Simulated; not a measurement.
**MnSiSe3: one candidate of a structure search**

The task: take a trial cell of MnSiSe3 to zero force and stress.

Program: an electronic-structure code. Level of theory: DFT PBE, scalar-relativistic, plane waves, PAW. These are calculated values, not measurements.

## Step 1: The structure to begin with

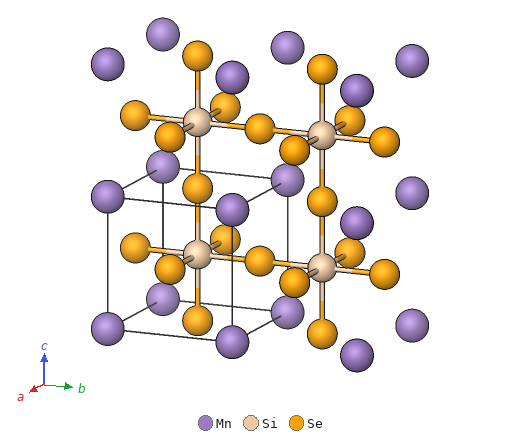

The starting structure, seen slightly off an axis (manganese light purple, silicon light orange, selenium orange). 1×2×2 cells are drawn. Atoms on the faces are drawn again on the opposite ones.

Structure file:

```xyz
5
Lattice="4.6810 0.0000 0.0000 0.0000 4.6810 0.0000 0.0000 0.0000 4.6810" Properties=species:S:1:pos:R:3 pbc="T T T"
Mn    0.0000    0.0000    0.0000
Si    2.3405    2.3405    2.3405
Se    0.0000    2.3405    2.3405
Se    2.3405    0.0000    2.3405
Se    2.3405    2.3405    0.0000
```

Recipe of the guess: species swapped into a database cell of LaBPd3 (Pm-3m, No. 221), with Mn on the La sites, Si on the B sites and Se on the Pd sites. The dimensions are guesses.

## Step 2: A first look at the guess

Input file input.yaml:

```yaml
crystal:
  lattice:
    - [4.68100734, 0.0, 0.0]
    - [0.0, 4.68100734, 0.0]
    - [0.0, 0.0, 4.68100734]
  atoms:
    - { symbol: Mn, position: [0.0, 0.0, 0.0], spin: 4.0 }
    - { symbol: Si, position: [0.5, 0.5, 0.5] }
    - { symbol: Se, position: [0.0, 0.5, 0.5] }
    - { symbol: Se, position: [0.5, 0.0, 0.5] }
    - { symbol: Se, position: [0.5, 0.5, 0.0] }
basis:
  ecutwfc: 420
kpoints:
  mp_grid: { grid: [4, 4, 4] }
hamiltonian:
  xc: pbe
scf:
  occupations: { method: gaussian, width: 0.1 }
  lower_state_search: "off"
output:
  forces: true
  stress: true
  eigenvalues: true
  populations: true
magnetization:
  spin_polarized: true
```

Started as:

```console
$ dft run input.yaml --threads 1 --pin off --max-ram 2048MiB --backend cpu --events-out ev --progress --plain --runs-dir out
```

Log (excerpt; [...] marks lines left out):

```text
[...]
SCF converged after 12 iterations
Magnetization: 4.5364 μB (35.7682 up, 31.2318 down)
Absolute magnetization: 5.0080 μB (∫|ρ↑−ρ↓|, with the PAW one-centre terms)
Spin contamination: 0.4035 ħ² per cell (⟨S²⟩ above its minimum at these occupations)
Per-site moments (μB) at R_I (Å): [(4.645204327800581, 1.3653634635704262), (-0.001629780367912747, 0.965457763875), (-0.04393930894696705, 0.965457763875), (-0.04393930894696637, 0.965457763875), (-0.043939308946966966, 0.965457763875)]
Free energy (F): -20939.812128 eV
[...]
E sigma→0 (E₀):  -20939.802214 eV
Entropy (-TS):   -0.019829 eV (-3.966 meV/atom)
Fermi energy:    9.683283 eV
[...]
--- Forces (eV/Å), atoms counted from 1 ---
  atom   1  Mn    -0.00000000     0.00000000     0.00000000
  atom   2  Si     0.00000000    -0.00000000    -0.00000000
  atom   3  Se     0.00000000     0.00000000     0.00000000
  atom   4  Se    -0.00000000    -0.00000000     0.00000000
  atom   5  Se     0.00000000    -0.00000000     0.00000000
[...]
--- Stress (GPa, compression-positive) ---
        6.944230       0.000000       0.000000
        0.000000       6.944230       0.000000
        0.000000       0.000000       6.944230
  P = ⅓ Tr σ = 6.9442 GPa (69.442 kbar)
--- Band table (eV; the first three rows and the last of 20) ---
[...]
--- Löwdin populations: 5 sites ---
  site symbol       q [e]    m [muB]
     0     Mn     14.0305     4.7523
     1     Si      3.5648     0.0048
     2     Se     16.3237    -0.0840
     3     Se     16.3237    -0.0840
     4     Se     16.3237    -0.0840
  spilling = 0.006470 (of n_electrons = 67.000000)
```

Wall time 6 s (1 thread of Intel Xeon Platinum 8488C (Sapphire Rapids), shared host); peak memory 0.53 GiB.

Per atom:

```tsv
atom	moment in the atom's sphere (μB)	Löwdin electrons
Mn1	4.65	14.03
Si2	0.00	3.56
Se3	-0.04	16.32
Se4	-0.04	16.32
Se5	-0.04	16.32
```

The Löwdin counts miss 0.43 of the 67 electrons, which the atomic orbitals do not span, so they are no charges.

Read-out: pressure 6.9 GPa, largest force 0.00 eV/Å, gap on this mesh none (metal). A cheap, loose relaxation comes first.

## Step 3: Rough relaxation on the coarse mesh

Edit input.yaml of step 2 so:

```diff
@@ -27 +27,6 @@
   spin_polarized: true
+relax:
+  adjacent_minimum: "off"
+  f_tol: 0.04
+  max_steps: 70
+  cell: { stress_tol: 0.4 }
```

Started as:

```console
$ dft run input.yaml --threads 1 --pin off --max-ram 2048MiB --backend cpu --events-out ev --progress --plain --runs-dir out
```

Log:

```text
Warning: RAYON_NUM_THREADS=1 ignored (pool sized by the plan → 1); use --threads N
Engine: dft, x86_64-unknown-linux-gnu
Pseudopotentials: kind: paw
Pseudopotential: Mn, paw, valence charge 15, recommended cutoff 420 eV (normal), Mn.paw
Pseudopotential: Si, paw, valence charge 4, recommended cutoff 420 eV (normal), Si.paw
Pseudopotential: Se, paw, valence charge 16, recommended cutoff 420 eV (normal), Se.paw
Functional definition: PBE
  parameter kappa = 0.804
  parameter beta = 0.06672455060314922
  exchange = pbe_x(kappa = kappa, mu = beta*pi^2/3)
  correlation = pbe_c(beta = beta)
Crystal: 5 atoms, lattice volume = 102.569 Å³
Basis set: ecut = 420 eV, 2007 PW (Γ), exchange–correlation on 64×64×64 points (8 copies of the dense FFT grid, shifted against one another)
Bands: 43, of which v1, the nominal top of the filled ones, is band 34 counted from 1 (33 counted from 0)
Symmetry: 48 space group operations
Space group: Pm-3m (ITA 221), of the structure as read, at distance tolerance 4.7e-5 Å
Magnetic group: BNS 221.92 (UNI 1594), of the structure as read, at distance tolerance 4.7e-5 Å
k-points: 10 of 64
Non-local potential: Mn, projectors of the file, l = 0: 3, l = 1: 2, l = 2: 3, l = 3: 1
Non-local potential: Si, projectors of the file, l = 0: 2, l = 1: 2, l = 2: 2
Non-local potential: Se, projectors of the file, l = 0: 2, l = 1: 2, l = 2: 3, l = 3: 1
PAW form: soft (Blöchl's): semilocal exchange-correlation on the pseudo side does not see the compensation charge
PAW one-centre angular grid: Mn, 590 points (default); XC on 64 Gauss nodes
PAW one-centre angular grid: Si, 110 points (default); XC on 64 Gauss nodes
PAW one-centre angular grid: Se, 590 points (default); XC on 64 Gauss nodes
Initial density: superposition of atomic densities (chi_scale 0.1, normalization cell, long waves kept (reshape's long-wave potential 0.01 eV rms))
Starting moments: Σ|m| = 4 μB on 1 of 5 sites
Initial wavefunctions: pseudopotential atomic-orbital guess
Functional: x = pbe(κ = 0.804, μ = 0.2195149727645171), c = pbe(β = 0.06672455060314922)
SCF iter   1: F=—  HF=-20948.902906 eV  |F-HF|=—  |Δ(HF+E_count)|=         —  Δρ=2.98e-1 (↑7.19e-2 ↓2.98e-1)  dr2=1.86e2  dr2_m=1.27e1  M=0.916 μB ∫|m|=0.925 μB  β_m=0.30  ethr=3.10e-3  ⟨swp⟩=6.7  Hψ=3259  notcnv=0  defer=5
preconditioner: auto → Kerker (q_TF=auto, 2.541 Å⁻¹)  [metal: Δε(μ)=0.059 eV  Ē_g=9.168 eV  σ=0.100 eV  W_gap=0.31  n_scr=26 (ndim 8)  ℏωp=19.7 eV  f_vac=0.000  D(μ)=7.47/eV (n_scr^D=80)]
spin=Collinear: Kerker preconditioning applied to the charge; magnetization (m = ρ↑ − ρ↓) channel mixes plain (no charge-response kernel on spin).
SCF iter   2: F=—  HF=-20946.969476 eV  |F-HF|=—  |Δ(HF+E_count)|=    1.93e0  Δρ=1.92e-1 (↑1.92e-1 ↓8.18e-2)  dr2=8.09e1  dr2_m=3.01e0  M=2.971 μB ∫|m|=3.100 μB  β_m=0.30  ethr=3.10e-3  ⟨swp⟩=4.2  Hψ=2202  notcnv=0  defer=60
SCF iter   3: F=—  HF=-20940.139724 eV  |F-HF|=—  |Δ(HF+E_count)|=    6.83e0  Δρ=5.74e-2 (↑1.56e-2 ↓5.74e-2)  dr2=3.09e0  dr2_m=8.00e-1  M=4.530 μB ∫|m|=4.865 μB  β_m=0.30  ethr=3.10e-3  ⟨swp⟩=3.6  Hψ=2034  notcnv=0  defer=51
Mixer restart at iter 3: flushing history
spin-set hold released at iteration 3 (the charge has settled, or the pull on large starting moments outlasts its swing): the magnetisation degrees of freedom join the quasi-Newton model from the next iteration; the mixer history was flushed
SCF iter   4: F=—  HF=-20939.699048 eV  |F-HF|=—  |Δ(HF+E_count)|=   4.41e-1  Δρ=3.17e-2 (↑2.32e-2 ↓3.17e-2)  dr2=2.33e-1  dr2_m=6.49e-1  M=4.537 μB ∫|m|=4.799 μB  β_m=0.41  ethr=3.10e-3  ⟨swp⟩=2.5  Hψ=1679  notcnv=0  defer=61
SCF iter   5: F=—  HF=-20939.781295 eV  |F-HF|=—  |Δ(HF+E_count)|=   8.22e-2  Δρ=1.67e-2 (↑1.22e-2 ↓1.67e-2)  dr2=9.38e-2  dr2_m=1.78e-1  M=4.539 μB ∫|m|=4.867 μB  β_m=0.58  ethr=3.47e-4  ⟨swp⟩=2.2  Hψ=1125  notcnv=0  defer=64
SCF iter   6: F=—  HF=-20939.812627 eV  |F-HF|=—  |Δ(HF+E_count)|=   3.13e-2  Δρ=1.69e-3 (↑1.69e-3 ↓1.17e-3)  dr2=1.26e-2  dr2_m=6.04e-4  M=4.540 μB ∫|m|=4.989 μB  β_m=0.73  ethr=1.40e-4  ⟨swp⟩=2.0  Hψ=1151  notcnv=0  defer=64
SCF iter   7: F=—  HF=-20939.811860 eV  |F-HF|=—  |Δ(HF+E_count)|=   7.67e-4  Δρ=5.52e-4 (↑3.88e-4 ↓5.52e-4)  dr2=2.80e-4  dr2_m=1.33e-4  M=4.537 μB ∫|m|=5.004 μB  β_m=0.87  ethr=1.88e-5  ⟨swp⟩=1.9  Hψ=986  notcnv=0  defer=64
SCF iter   8: F=—  HF=-20939.812107 eV  |F-HF|=—  |Δ(HF+E_count)|=   2.47e-4  Δρ=1.63e-4 (↑1.63e-4 ↓1.31e-4)  dr2=5.96e-5  dr2_m=5.80e-6  M=4.537 μB ∫|m|=5.009 μB  β_m=0.93  ethr=4.18e-7  ⟨swp⟩=2.2  Hψ=1349  notcnv=0  defer=64
SCF iter   9: F=—  HF=-20939.812131 eV  |F-HF|=—  |Δ(HF+E_count)|=   2.41e-5  Δρ=7.31e-5 (↑2.16e-5 ↓7.31e-5)  dr2=9.71e-6  dr2_m=1.39e-6  M=4.537 μB ∫|m|=5.016 μB  β_m=0.80  ethr=8.89e-8  ⟨swp⟩=2.0  Hψ=1453  notcnv=0  defer=64
SCF iter  10: F=—  HF=-20939.812128 eV  |F-HF|=—  |Δ(HF+E_count)|=   3.38e-6  Δρ=2.34e-5 (↑2.02e-5 ↓2.34e-5)  dr2=1.79e-6  dr2_m=6.59e-8  M=4.536 μB ∫|m|=5.017 μB  β_m=0.90  ethr=1.45e-8  ⟨swp⟩=2.0  Hψ=1414  notcnv=0  defer=64
SCF iter  11: F=—  HF=-20939.812128 eV  |F-HF|=—  |Δ(HF+E_count)|=   3.95e-7  Δρ=1.46e-5 (↑4.70e-6 ↓1.46e-5)  dr2=4.02e-7  dr2_m=4.66e-8  M=4.536 μB ∫|m|=5.017 μB  β_m=0.95  ethr=2.67e-9  ⟨swp⟩=2.0  Hψ=1156  notcnv=0  defer=64
SCF iter  12: F=-20939.812128 eV  HF=-20939.812128 eV  |F-HF|=2.69e-8  |Δ(HF+E_count)|=   2.67e-8  Δρ=4.50e-6 (↑1.94e-6 ↓4.50e-6)  dr2=5.78e-8  dr2_m=2.71e-9  M=4.536 μB ∫|m|=5.017 μB  ethr=1.49e-10  ⟨swp⟩=10.3  Hψ=3506  notcnv=0
SCF 1 converged in 12 iterations: F = -20939.812128 eV  dr2 = 5.78e-8
relax step   1: F+E_penalty+E_count = -20939.81212833 eV  Δ(F+E_penalty+E_count) = +0.000e0 eV  max|allowed force component| = 1.035e-29 eV/Å  Δτ_max = 0.0000 Å  P = +6.944 GPa  Ω = 102.569 Å³  (12 SCF iters, dr2 threshold 1.00e-7 eV, accepted)
[... 17 lines left out ...]
relax step   2: F+E_penalty+E_count = -20940.00826642 eV  Δ(F+E_penalty+E_count) = -1.961e-1 eV  max|allowed force component| = 1.420e-30 eV/Å  Δτ_max = 0.0000 Å  P = +1.465 GPa  Ω = 110.448 Å³  energy of the carried Pulay correction = -1.156e-3 eV  (8 SCF iters, dr2 threshold 5.00e-7 eV, accepted)
[... 13 lines left out ...]
relax step   3: F+E_penalty+E_count = -20940.01990317 eV  Δ(F+E_penalty+E_count) = -1.164e-2 eV  max|allowed force component| = 8.283e-31 eV/Å  Δτ_max = 0.0000 Å  P = +0.208 GPa  Ω = 112.762 Å³  energy of the carried Pulay correction = -1.479e-3 eV  (7 SCF iters, dr2 threshold 5.00e-7 eV, accepted)
[... 13 lines left out ...]
relax step   4: F+E_penalty+E_count = -20940.02144964 eV  Δ(F+E_penalty+E_count) = -1.546e-3 eV  max|allowed force component| = 8.497e-31 eV/Å  Δτ_max = 0.0000 Å  P = +0.212 GPa  Ω = 112.762 Å³  stress off target by 2.12e-1 GPa  SCF on the basis re-selected at this cell (its energy is not comparable with the rows above)  (7 SCF iters)
basis re-selected at this cell: Δ(F+E_penalty+E_count) = -1.546e-3 eV, ΔP = +0.004 GPa vs the last step (what re-selecting the basis moved, of the pressure what is left beyond the Pulay correction that the steps carried, after the strain that the cell walked since its last selection, with what the two solves' SCF thresholds leave and, on support functions, any second-order correction that the steps lacked; it is no measure of the basis error at this ecutwfc). The dense FFT grid was sized anew with the basis: this SCF ran on 36×36×36 points, the steps before it on 32×32×32, so part of this shift can come from that change (see relax.cell in the input reference). This SCF's stress stands 2.12e-1 GPa from its target on what of the cell is left free (relax.cell.stress_tol is 4.00e-1 GPa) and its largest allowed force component is 8.50e-31 eV/Å (relax.f_tol is 4.00e-2 eV/Å): within both
SCF converged after 7 iterations
Magnetization: 4.5611 μB (35.7806 up, 31.2194 down)
Absolute magnetization: 5.0919 μB (∫|ρ↑−ρ↓|, with the PAW one-centre terms)
Spin contamination: 0.4168 ħ² per cell (⟨S²⟩ above its minimum at these occupations)
Per-site moments (μB) at R_I (Å): [(4.714820365283585, 1.4091702731076647), (-0.0023966138129189, 0.9964338559609289), (-0.05031139844229048, 0.9964338559609289), (-0.05031139844229075, 0.9964338559609289), (-0.050311398442290906, 0.9964338559609289)]
Free energy (F): -20940.021450 eV
Harris-Foulkes:  -20940.021450 eV  (|F-HF|=2.90e-9)
Internal energy: -20939.997332 eV  (E = F + TS)
E sigma→0 (E₀):  -20940.009391 eV
Entropy (-TS):   -0.024118 eV (-4.824 meV/atom)
Fermi energy:    8.311346 eV
--- Per-component energies (eV) ---
  E_band       = -1465.545616
  E_kinetic    = 693.477271
  E_local      = -9579.855439  (includes V_loc(G=0)·N_el)
  E_nonlocal   = -1506.051265
  E_hartree    = 4533.424764
  E_xc         = -476.747695
  E_vxc        = -480.407435  (∫ρ·V_xc dr)
  E_paw        = -7555.991825  (= ΣΔE_a)
  E_vpaw       = 340.442711  (= ΣTr[D̂ρ^β])
  E_aug_tail   = -0.001955  (compensation charges beyond the density's cutoff)
  E_ewald      = -7048.251190
  E_smearing   = -0.024118  (= −TS)
  E_closure    = -0.000000  (closes the sum)
  Σ components = -20940.021450   (vs F -20940.021450, Δ=0.00e0)
--- Forces (eV/Å), atoms counted from 1 ---
  atom   1  Mn    -0.00000000    -0.00000000    -0.00000000
  atom   2  Si    -0.00000000     0.00000000     0.00000000
  atom   3  Se     0.00000000     0.00000000     0.00000000
  atom   4  Se    -0.00000000    -0.00000000     0.00000000
  atom   5  Se    -0.00000000     0.00000000     0.00000000
  max |Σ_I F_I| component: 1.74e-30 eV/Å
--- Stress (GPa, compression-positive) ---
        0.211824       0.000000      -0.000000
        0.000000       0.211824       0.000000
       -0.000000       0.000000       0.211824
  P = ⅓ Tr σ = 0.2118 GPa (2.118 kbar)
--- Band table (eV; the first three rows and the last of 20) ---
  k-point 0 ↑: bands = ["-73.9856", "-42.7324", "-42.7324", "-42.7324", "-39.1009", "-39.0983", "-39.0983", "-39.0630", "-39.0630", "-39.0630", "-39.0589", "-39.0589", "-39.0589", "-38.9734", "-38.9734", "-38.9733", "-38.9733", "-38.9733", "-38.9715", "-6.5162", "-3.5401", "-3.5401", "2.2579", "2.2579", "2.2579", "4.1726", "5.0111", "5.0111", "5.0281", "5.0281", "5.0281", "7.5090", "7.5090", "7.5090", "7.5273", "7.5273", "7.5273", "8.1827", "13.1004", "13.1004", "13.1004", "14.2399", "14.2399"]
[... 3 lines left out ...]
--- Relaxed structure (3 steps of the walk, 3 accepted, 1 SCFs on fresh bases) ---
  F+E_penalty+E_count = -20940.02144964 eV   max|allowed force component| = 8.497e-31 eV/Å   (the final SCF, on the basis selected at the relaxed cell)
  cell:  # Å, volume = 112.7622 Å³
    - [4.8311944531438975, -1.5728427879162425e-33, 8.9876730738071e-34]
    - [-5.4568015090971685e-34, 4.8311944531438975, 6.419766481290786e-35]
    - [2.5679065925163148e-34, 6.419766481290786e-35, 4.8311944531438975]
  atoms:
    - { symbol: Mn, position: [1.114302945325615e-35, -5.0143632539626914e-36, -5.142936670731945e-37] }
    - { symbol: Si, position: [0.5, 0.5, 0.5] }
    - { symbol: Se, position: [1.1143029453246408e-35, 0.5, 0.5] }
    - { symbol: Se, position: [0.5, 1.6285966123948297e-36, 0.5] }
    - { symbol: Se, position: [0.5, 0.5, -5.142936670728221e-37] }
--- Löwdin populations: 5 sites ---
  site symbol       q [e]    m [muB]
     0     Mn     13.9956     4.8084
     1     Si      3.5897     0.0029
     2     Se     16.3420    -0.0926
     3     Se     16.3420    -0.0926
     4     Se     16.3420    -0.0926
  spilling = 0.005800 (of n_electrons = 67.000000)
```

Wall time 21 s (1 thread of Intel Xeon Platinum 8488C (Sapphire Rapids), shared host); peak memory 0.58 GiB.

Step by step:

```csv
step,E - E(step 1) (eV/cell),largest force component (eV/Å),pressure (GPa),volume (Å³)
1,0.0000,0.0000,6.94,102.57
2,-0.1961,0.0000,1.46,110.45
3,-0.2078,0.0000,0.21,112.76
4,-0.2093,0.0000,0.21,112.76
```

Step 1 is the start. Step 4 repeats the geometry before it on a plane-wave basis chosen anew for that cell, so its energy need not be comparable with the rows above.

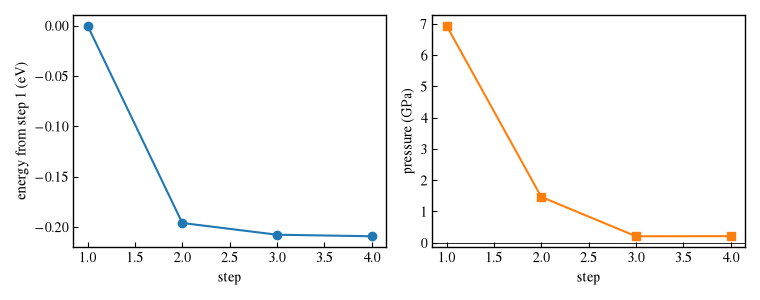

Energy and pressure along the relaxation.

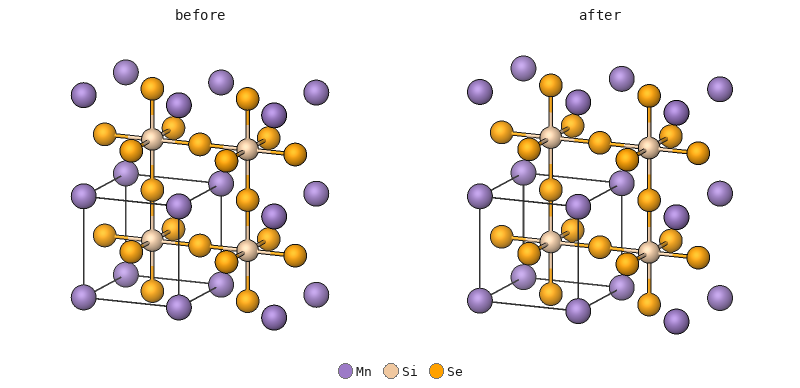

Before and after, at one scale.

|  | before | after | change |
| --- | --- | --- | --- |
| a (Å) | 4.681 | 4.831 | +3.2 % |
| b (Å) | 4.681 | 4.831 | +3.2 % |
| c (Å) | 4.681 | 4.831 | +3.2 % |
| volume (Å³/atom) | 20.51 | 22.55 | +9.9 % |
| shortest distance (Å) | 2.341 | 2.416 | +3.2 % |
| space group (0.01 Å) | Pm-3m | Pm-3m | same |

Forces and stress were held to the start's 48 operations: a distortion of lower symmetry was not tested.

Per atom:

```tsv
atom	moment in the atom's sphere (μB)	Löwdin electrons
Mn1	4.71	14.00
Si2	0.00	3.59
Se3	-0.05	16.34
Se4	-0.05	16.34
Se5	-0.05	16.34
```

The Löwdin counts miss 0.39 of the 67 electrons, which the atomic orbitals do not span, so they are no charges.

(Continued in part 2 of 2.)
